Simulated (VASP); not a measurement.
## How biaxial strain in the (111) plane changes Ge

How do the elastic response and the band edges of Ge follow biaxial strain in the (111) plane?

Method: PBEsol; plane waves and PAW (Ge_d), in the first sound run; inputs show where later runs differ, in VASP 6.6.1.

## 1. Set-up

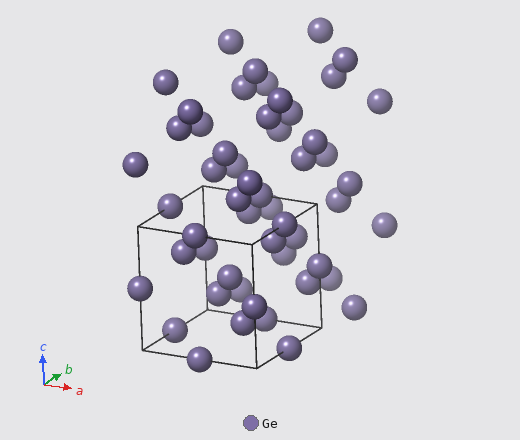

Start, viewed from a free direction; germanium purple. 1×2×2 cells are drawn. This picture shows the conventional cell, with its axes. Some periodic images of atoms are drawn too.

As a file:

```cif
data_structure
_symmetry_space_group_name_H-M 'Fd-3m:1'
_symmetry_Int_Tables_number 227
_cell_length_a 5.6580
_cell_length_b 5.6580
_cell_length_c 5.6580
_cell_angle_alpha 90.000
_cell_angle_beta 90.000
_cell_angle_gamma 90.000
_cell_volume 181.13
loop_
_atom_site_label
_atom_site_type_symbol
_atom_site_symmetry_multiplicity
_atom_site_Wyckoff_symbol
_atom_site_fract_x
_atom_site_fract_y
_atom_site_fract_z
_atom_site_occupancy
Ge1 Ge 8 b 0.00000 0.00000 0.50000 1
```

## 2. Relax the crystal, PBEsol

The series starts from the cell that this level prefers, so that zero strain is near zero stress.

Level: PBEsol; plane waves and PAW (Ge_d).

INCAR

```
SYSTEM = Ge
PREC = Accurate
ENCUT = 470
EDIFF = 1E-07
NELM = 120
ISMEAR = 0
SIGMA = 0.02
LREAL = .FALSE.
ALGO = Normal
GGA = PS
NBANDS = 20
LORBIT = 11
LWAVE = .FALSE.
LCHARG = .FALSE.
KPAR = 8
IBRION = 2
NSW = 40
ISIF = 3
EDIFFG = -0.005
POTIM = 0.4
```

POSCAR

```
Ge
1.0
    0.0000000000      2.8290000000      2.8290000000
    2.8290000000      0.0000000000      2.8290000000
    2.8290000000      2.8290000000      0.0000000000
Ge
2
Direct
    0.0000000000      0.0000000000      0.0000000000
    0.2500000000      0.2500000000      0.2500000000
```

KPOINTS

```
Automatic mesh
0
Gamma
9 9 9
0 0 0
```

The projector-augmented-wave data sets are Ge_d (PBE family, release 64).

Started as:

```sh
$ mpirun -np 8 vasp_std
```

What it wrote:

```text
[banner, memory and clock lines left out]
running    8 mpi-ranks, on    1 nodes
[...]
|                                                                             |
|           W    W    AA    RRRRR   N    N  II  N    N   GGGG   !!!           |
|           W    W   A  A   R    R  NN   N  II  NN   N  G    G  !!!           |
|           W    W  A    A  R    R  N N  N  II  N N  N  G       !!!           |
|           W WW W  AAAAAA  RRRRR   N  N N  II  N  N N  G  GGG   !            |
|           WW  WW  A    A  R   R   N   NN  II  N   NN  G    G                |
|           W    W  A    A  R    R  N    N  II  N    N   GGGG   !!!           |
|                                                                             |
|     For optimal performance we recommend to set                             |
|       NCORE = 2 up to number-of-cores-per-socket                            |
|     NCORE specifies how many cores store one orbital (NPAR=cpu/NCORE).      |
|     This setting can greatly improve the performance of VASP for DFT.       |
[...]
DAV:  12    -0.987085738965E+01    0.19175E-06   -0.11334E-06  1808   0.194E-02    0.274E-04
DAV:  13    -0.987085733731E+01    0.52341E-07   -0.25788E-08   964   0.229E-03
   1 F= -.98708573E+01 E0= -.98708328E+01  d E =-.987086E+01
[...]
N       E                     dE             d eps       ncg     rms          rms(c)
DAV:   1    -0.987869348382E+01   -0.78361E-02   -0.10205E-01  1916   0.622E+00    0.512E-01
DAV:   2    -0.987302237700E+01    0.56711E-02   -0.73471E-03  1828   0.168E+00    0.254E-01
DAV:   3    -0.987122332447E+01    0.17991E-02   -0.28295E-03  1868   0.910E-01    0.599E-02
DAV:   4    -0.987108842502E+01    0.13490E-03   -0.33981E-04  1816   0.355E-01    0.127E-02
DAV:   5    -0.987108629726E+01    0.21278E-05   -0.22814E-05  1636   0.892E-02    0.912E-03
DAV:   6    -0.987108576964E+01    0.52762E-06   -0.13488E-06  1800   0.205E-02    0.537E-04
DAV:   7    -0.987108569620E+01    0.73441E-07   -0.69944E-08   948   0.449E-03
   2 F= -.98710857E+01 E0= -.98710645E+01  d E =-.228359E-03
 trial-energy change:   -0.000228  1 .order   -0.000230   -0.000426   -0.000033
 step:   1.0876(harm=  1.0852)  dis= 0.00000  next Energy=    -9.871087 (dE=-0.230E-03)
 reached required accuracy - stopping structural energy minimisation
```

Run time: 12 s. Hardware: 8 MPI ranks of AMD EPYC 7R43, shared host; peak memory 1.2 GiB; 92 s of CPU time.

Lines that name or quote the potential files are left out of all logs, and their timing lines are given in words.

From OUTCAR (step 2):

```text
  Total        0.0067406      0.0067406      0.0067406      0.0000000     -0.0000000      0.0000000
  in kB        0.2373150      0.2373150      0.2373150      0.0000000     -0.0000000      0.0000000
  external PRESSURE =       0.2373150 kB  Pullay stress =       0.0000000 kB

 POSITION                                       TOTAL-FORCE (eV/Angst)
 -----------------------------------------------------------------------------------
      2.83369      5.66737      2.83369        -0.000000      0.000000     -0.000000
      1.41684      1.41684      1.41684         0.000000     -0.000000      0.000000
 -----------------------------------------------------------------------------------
    total drift:                                0.000000      0.000000      0.000000

  FREE ENERGIE OF THE ION-ELECTRON SYSTEM (eV)
  ---------------------------------------------------
  free  energy   TOTEN  =        -9.8710856962 eV

  energy  without entropy=       -9.8710433670  energy(sigma->0) =       -9.87106453

 reached required accuracy - stopping structural energy minimisation

[... 3 further parts left out ...]
[key lines of the parts left out:]
E-fermi :   4.8163
```

Numbers from this step:

- energy(sigma→0) of the program: -9.8711 eV
- stress, compression positive: 0.02 along [111], 0.02 across it (mean), GPa
- volume: 45.508 Å³
- ionic steps: 2

## 3. Strain along the normal, PBEsol

One member in full: the plane is strained by -1 %, and the strain along the normal is moved by secant steps until the normal stress is under 0.012 GPa or five steps are spent; the atoms relax at each step.

This step took 2 runs, each at a new trial strain with the atoms of the one before; the last is shown.

Level: PBEsol; plane waves and PAW (Ge_d).

Edit INCAR of step 2 so:

```diff
@@ -14,7 +14,7 @@
 LCHARG = .FALSE.
-KPAR = 8
-IBRION = 2
-NSW = 40
-ISIF = 3
-EDIFFG = -0.005
-POTIM = 0.4
+KPAR = 2
+IBRION = 1
+NSW = 25
+ISIF = 2
+EDIFFG = -0.004
+POTIM = 0.3
```

POSCAR

```
Ge
1.0
    0.0252391550      2.8305876380      2.8305876380
    2.8305876380      0.0252391550      2.8305876380
    2.8305876380      2.8305876380      0.0252391550
Ge
2
Direct
    0.0006399852      0.0006399852      0.0006399852
    0.2493600148      0.2493600148      0.2493600148
```

KPOINTS is that of step 2.

Started as:

```sh
$ mpirun -np 2 vasp_std
```

What it wrote:

```text
[banner, memory and clock lines left out]
running    2 mpi-ranks, on    1 nodes
[...]
[... a notice as in an earlier step ...]

 LDA part: xc-table for (Slater+PW92), standard interpolation
 POSCAR, INCAR and KPOINTS ok, starting setup
[...]
entering main loop
       N       E                     dE             d eps       ncg     rms          rms(c)
DAV:   1     0.174820659160E+03    0.17482E+03   -0.13978E+04  3628   0.361E+03
DAV:   2     0.146877755911E+02   -0.16013E+03   -0.15601E+03  3408   0.574E+02
DAV:   3    -0.926348476346E+01   -0.23951E+02   -0.23765E+02  3800   0.141E+02
DAV:   4    -0.100077358790E+02   -0.74425E+00   -0.74373E+00  3816   0.294E+01
[...]
DAV:  11    -0.986564925618E+01   -0.89325E-06   -0.60853E-06  4588   0.391E-02    0.192E-03
DAV:  12    -0.986564906150E+01    0.19468E-06   -0.10485E-06  4428   0.185E-02    0.390E-04
DAV:  13    -0.986564903626E+01    0.25241E-07   -0.24460E-08  2332   0.229E-03
   1 F= -.98656490E+01 E0= -.98656445E+01  d E =-.986565E+01
 BRION: g(F)=  0.788E-05 g(S)=  0.000E+00
[...]
N       E                     dE             d eps       ncg     rms          rms(c)
DAV:   1    -0.986565318544E+01   -0.41239E-05   -0.10144E-03  3884   0.261E-01    0.189E-03
DAV:   2    -0.986565431706E+01   -0.11316E-05   -0.11646E-05  3668   0.382E-02    0.108E-03
DAV:   3    -0.986565433148E+01   -0.14423E-07   -0.20035E-07  3128   0.495E-03
   2 F= -.98656543E+01 E0= -.98656504E+01  d E =-.529522E-05
 BRION: g(F)=  0.726E-06 g(S)=  0.000E+00 retain N=  1 mean eig= 1.44
 eig:   1.436
 reached required accuracy - stopping structural energy minimisation
```

It took 45 s on 2 MPI ranks; peak memory 0.29 GiB; 88 s of CPU time.

From OUTCAR (step 3):

```text
  Total        0.3121054      0.3121054      0.3121054     -0.1554293     -0.1554293     -0.1554293
  in kB       11.1737713     11.1737713     11.1737713     -5.5645666     -5.5645666     -5.5645666
  external PRESSURE =      11.1737713 kB  Pullay stress =       0.0000000 kB

 POSITION                                       TOTAL-FORCE (eV/Angst)
 -----------------------------------------------------------------------------------
      0.00344      0.00344      0.00344        -0.002045     -0.002045     -0.002045
      1.41816      1.41816      1.41816         0.002045      0.002045      0.002045
 -----------------------------------------------------------------------------------
    total drift:                               -0.000000     -0.000000     -0.000000

  FREE ENERGIE OF THE ION-ELECTRON SYSTEM (eV)
  ---------------------------------------------------
  free  energy   TOTEN  =        -9.8656543315 eV

  energy  without entropy=       -9.8656463882  energy(sigma->0) =       -9.86565036

[... 1 part as in an earlier step ...]

[... 3 further parts left out ...]
[key lines of the parts left out:]
E-fermi :   5.0434
```

This run gave:

| Property | Result |
| --- | --- |
| energy(sigma→0) of the program | -9.8657 eV |
| stress, compression positive | 0.00 along [111], 1.67 across it (mean), GPa |
| ionic steps | 2 |

## 4. Band edges, TB-mBJ with spin-orbit coupling

Short lines in KPOINTS_OPT sample the zone centre along and across the axis, for masses, and the other valleys.

Level: TB-mBJ, spin-orbit coupling; plane waves and PAW (Ge_d).

INCAR

```
SYSTEM = Ge
PREC = Accurate
ENCUT = 470
EDIFF = 1E-06
NELM = 150
ISMEAR = 0
SIGMA = 0.02
LREAL = .FALSE.
ALGO = Normal
METAGGA = MBJ
LASPH = .TRUE.
LNONCOLLINEAR = .TRUE.
MAGMOM = 0 0 0 0 0 0
NBANDS = 38
GGA_COMPAT = .FALSE.
LSORBIT = .TRUE.
LWAVE = .FALSE.
LCHARG = .FALSE.
KPAR = 2
```

POSCAR

```
Ge
1.0
    0.0252391550      2.8305876380      2.8305876380
    2.8305876380      0.0252391550      2.8305876380
    2.8305876380      2.8305876380      0.0252391550
Ge
2
Direct
    0.0006056878      0.0006056878      0.0006056878
    0.2493943122      0.2493943122      0.2493943122
```

KPOINTS

```
Automatic mesh
0
Gamma
7 7 7
0 0 0
```

KPOINTS_OPT

```
Line mode
6
Line-mode
Reciprocal
  0.00000000   0.00000000   0.00000000
  0.02612570   0.02612570   0.02612570

  0.00000000   0.00000000   0.00000000
 -0.01578563   0.01578563  -0.00000000

  0.31000000   0.31000000   0.00000000
  0.50000000   0.50000000   0.00000000

  0.00000000   0.31000000   0.31000000
  0.00000000   0.50000000   0.50000000

  0.45000000   0.45000000   0.45000000
  0.50000000   0.50000000   0.50000000

  0.45000000   0.00000000   0.00000000
  0.50000000   0.00000000   0.00000000

  0.42500000   0.42500000   0.00000000
  0.42520085   0.44752510   0.02252510

  0.50000000   0.50000000   0.50000000
  0.48421437   0.51578563   0.50000000
```

Started as:

```sh
$ mpirun -np 2 vasp_ncl
```

What it wrote:

```text
[banner, memory and clock lines left out]
running    2 mpi-ranks, on    1 nodes
[...]
[... a notice as in an earlier step ...]

 LDA part: xc-table for (None), standard interpolation
 POSCAR, INCAR and KPOINTS ok, starting setup
[...]
entering main loop
       N       E                     dE             d eps       ncg     rms          rms(c)
DAV:   1     0.470793150345E+03    0.47079E+03   -0.12767E+04  3972   0.379E+03
DAV:   2     0.261991914031E+03   -0.20880E+03   -0.20150E+03  3344   0.791E+02
DAV:   3     0.221384882447E+03   -0.40607E+02   -0.40062E+02  3674   0.195E+02
DAV:   4     0.219133645076E+03   -0.22512E+01   -0.22461E+01  3950   0.542E+01
[...]
DAV:  28     0.219567886245E+03   -0.38044E-05   -0.68810E-11  1672   0.103E-04    0.203E-05
DAV:  29     0.219567889338E+03    0.30933E-05   -0.18371E-11  1672   0.525E-05    0.151E-05
DAV:  30     0.219567889284E+03   -0.54461E-07   -0.55336E-12  1672   0.312E-05
   1 F= 0.21956789E+03 E0= 0.21956789E+03  d E =-.687221E-13  mag=     0.0000    -0.0000     0.0000
 Start KPOINTS_OPT (optional k-point list driver)
k-point batch [1-44\48]
       N       E                     dE             ncg
DAV:   1    -0.606230879565E+04   -0.31171E+05     4060
DAV:   2    -0.154386713840E+05   -0.93764E+04     3344
DAV:   3    -0.172484843048E+05   -0.18098E+04     3688
DAV:   4    -0.173479021703E+05   -0.99418E+02     3830
[...]
DAV:   8    -0.173505024060E+05   -0.14136E-03     4198
DAV:   9    -0.173505024141E+05   -0.80522E-05     2872
DAV:  10    -0.173505024145E+05   -0.42892E-06     2292
k-point batch [45-48\48]
       N       E                     dE             ncg
DAV:   1     0.247891107006E+05   -0.35391E+04      368
DAV:   2     0.239272374057E+05   -0.86187E+03      304
DAV:   3     0.237674709784E+05   -0.15977E+03      334
DAV:   4     0.237586053388E+05   -0.88656E+01      340
DAV:   5     0.237583630394E+05   -0.24230E+00      364
DAV:   6     0.237583547629E+05   -0.82765E-02      392
DAV:   7     0.237583544148E+05   -0.34808E-03      394
DAV:   8     0.237583544032E+05   -0.11601E-04      368
DAV:   9     0.237583544025E+05   -0.76134E-06      288
```

Wall time 5.3 min (2 MPI ranks); peak memory 0.66 GiB.

From OUTCAR (step 4):

```text
  LATTYP: Found a trigonal (rhomboedric) cell.
 ALAT       =     4.0031349924
 COS(alpha) =     0.5088963478

 Subroutine GETGRP returns: Found 12 space group operations
 (whereof  6 operations were pure point group operations)

The static configuration has the point symmetry C_3v.
 The point group associated with its full space group is D_3d.

 Found     44 irreducible k-points:

   k-points           NKPTS =     44   k-points in BZ     NKDIM =     44   number of bands    NBANDS=     38

   dimension x,y,z NGX =    28 NGY =   28 NGZ =   28
   dimension x,y,z NGXF=    56 NGYF=   56 NGZF=   56

   ENCUT  =  470.0 eV  34.54 Ry    5.88 a.u.   7.08  7.08  7.08*2*pi/ulx,y,z

   NELECT =      28.0000    total number of electrons

 E-fermi :   5.3657

 k-point     1 :       0.0000    0.0000    0.0000
  band No.  band energies     occupation
    ...
     24       4.9390      1.00000
     25       5.2023      1.00000
     26       5.2023      1.00000
     27       5.2763      1.00000
     28       5.2763      1.00000
     29       6.0020      0.00000
     30       6.0020      0.00000
     31       7.8188      0.00000
     32       7.8188      0.00000
     33       8.0117      0.00000
    ...

 k-point     2 :       0.1429    0.0000   -0.0000
  band No.  band energies     occupation
    ...
     24       2.7068      1.00000
     25       4.6210      1.00000
     26       4.6210      1.00000
     27       4.8266      1.00000
     28       4.8266      1.00000
     29       6.6778      0.00000
     30       6.6778      0.00000
     31       8.4144      0.00000
     32       8.4145      0.00000
     33       8.5855      0.00000
    ...

  Total     -210.7570187   -210.7570187   -210.7570187     -0.1742021     -0.1742021     -0.1742021
  in kB    -7545.3690431  -7545.3690431  -7545.3690431     -6.2366571     -6.2366571     -6.2366571
  external PRESSURE =   -7545.3690431 kB  Pullay stress =       0.0000000 kB

 POSITION                                       TOTAL-FORCE (eV/Angst)
 -----------------------------------------------------------------------------------
      0.00344      0.00344      0.00344        -0.108869     -0.108869     -0.108869
      1.41816      1.41816      1.41816         0.108869      0.108869      0.108869
 -----------------------------------------------------------------------------------
    total drift:                               -0.000000     -0.000000     -0.000000

  FREE ENERGIE OF THE ION-ELECTRON SYSTEM (eV)
  ---------------------------------------------------
  free  energy   TOTEN  =       219.5678892837 eV

  energy  without entropy=      219.5678892837  energy(sigma->0) =      219.56788928

 Spin-Orbit-Coupling matrix elements
 Ion:    1  E_soc:     -0.0170164
 Ion:    2  E_soc:     -0.0170164

[... 1 part as in an earlier step ...]

[... 7 further parts left out ...]
```

## 5. Band edges, r2SCAN with spin-orbit coupling

Short lines in KPOINTS_OPT sample the zone centre along and across the axis, for masses, and the other valleys.

Level: r2SCAN, spin-orbit coupling; plane waves and PAW (Ge_d).

Edit INCAR of step 4 so:

```diff
@@ -4,3 +4,3 @@
 EDIFF = 1E-06
-NELM = 150
+NELM = 100
 ISMEAR = 0
@@ -9,3 +9,3 @@
 ALGO = Normal
-METAGGA = MBJ
+METAGGA = R2SCAN
 LASPH = .TRUE.
```

POSCAR is that of step 4.

KPOINTS is that of step 4.

KPOINTS_OPT is that of step 4.

Started as:

```sh
$ mpirun -np 2 vasp_ncl
```

What it wrote:

```text
[... set-up lines as in an earlier step ...]
 entering main loop
       N       E                     dE             d eps       ncg     rms          rms(c)
DAV:   1     0.236279984189E+03    0.23628E+03   -0.13342E+04  4028   0.398E+03
DAV:   2     0.155981819969E+02   -0.22068E+03   -0.21292E+03  3344   0.843E+02
DAV:   3    -0.279086868347E+02   -0.43507E+02   -0.42991E+02  3694   0.204E+02
DAV:   4    -0.303743019793E+02   -0.24656E+01   -0.24601E+01  3910   0.575E+01
[...]
DAV:  13    -0.277337231609E+02   -0.28496E-05   -0.78986E-06  3464   0.378E-02    0.211E-03
DAV:  14    -0.277337251996E+02   -0.20387E-05   -0.18977E-07  2284   0.566E-03    0.193E-03
DAV:  15    -0.277337252233E+02   -0.23739E-07   -0.74035E-07  1762   0.190E-02
   1 F= -.27733725E+02 E0= -.27733725E+02  d E =-.185797E-20  mag=    -0.0000    -0.0000    -0.0000
 Start KPOINTS_OPT (optional k-point list driver)
k-point batch [1-44\48]
       N       E                     dE             ncg
DAV:   1    -0.640649387724E+04   -0.31515E+05     4052
DAV:   2    -0.160787003216E+05   -0.96722E+04     3344
DAV:   3    -0.179718897558E+05   -0.18932E+04     3686
DAV:   4    -0.180801837918E+05   -0.10829E+03     3780
[...]
DAV:   8    -0.180824492316E+05   -0.12796E-03     3934
DAV:   9    -0.180824492378E+05   -0.61778E-05     2964
DAV:  10    -0.180824492381E+05   -0.34992E-06     2142
k-point batch [45-48\48]
       N       E                     dE             ncg
DAV:   1     0.247535339665E+05   -0.35747E+04      368
DAV:   2     0.238692495189E+05   -0.88428E+03      304
DAV:   3     0.237006133012E+05   -0.16864E+03      322
DAV:   4     0.236912077279E+05   -0.94056E+01      346
DAV:   5     0.236910048735E+05   -0.20285E+00      334
DAV:   6     0.236909990284E+05   -0.58451E-02      346
DAV:   7     0.236909987389E+05   -0.28947E-03      392
DAV:   8     0.236909987236E+05   -0.15358E-04      394
DAV:   9     0.236909987231E+05   -0.41771E-06      252
```

The job ended after 16 min (2 MPI ranks; peak memory 0.65 GiB; 32 min of CPU time).

From OUTCAR (step 5):

```text
  Total        0.3862563      0.3862563      0.3862563     -0.1684131     -0.1684131     -0.1684131
  in kB       13.8284647     13.8284647     13.8284647     -6.0294012     -6.0294012     -6.0294012
  external PRESSURE =      13.8284647 kB  Pullay stress =       0.0000000 kB

 POSITION                                       TOTAL-FORCE (eV/Angst)
 -----------------------------------------------------------------------------------
      0.00344      0.00344      0.00344        -0.005603     -0.005603     -0.005603
      1.41816      1.41816      1.41816         0.005603      0.005603      0.005603
 -----------------------------------------------------------------------------------
    total drift:                               -0.000000     -0.000000     -0.000000

  FREE ENERGIE OF THE ION-ELECTRON SYSTEM (eV)
  ---------------------------------------------------
  free  energy   TOTEN  =       -27.7337252233 eV

  energy  without entropy=      -27.7337252233  energy(sigma->0) =      -27.73372522

[... 2 parts as in an earlier step ...]

[... 1 further part left out ...]
[key lines of the parts left out:]
E-fermi :   5.1827
```

Read from the output:

| Property | Result |
| --- | --- |
| energy(sigma→0) of the program | -27.7337 eV |
| stress, compression positive | 0.18 along [111], 1.99 across it (mean), GPa |

The run ends at a pressure of 1.38 GPa, with forces up to 0.0097 eV/Å.

(Continued in part 2 of 2.)

[Lines on the potential files, build, host, timing and source positions are cut from VASP's logs without a mark.]

[Logs are printed without paths, hosts, clocks, repeated set-up lines and the standing remarks that a program may print on its own settings, such as how far it seeks lower states.]

[Hosts, paths, dates, database ids (printed as entryN), source tags and the programs' standing remarks are cut or masked in the printed files.]

[In band tables of VASP the shares of atoms and orbitals are scaled to a sum of 1 inside the atoms' spheres.]
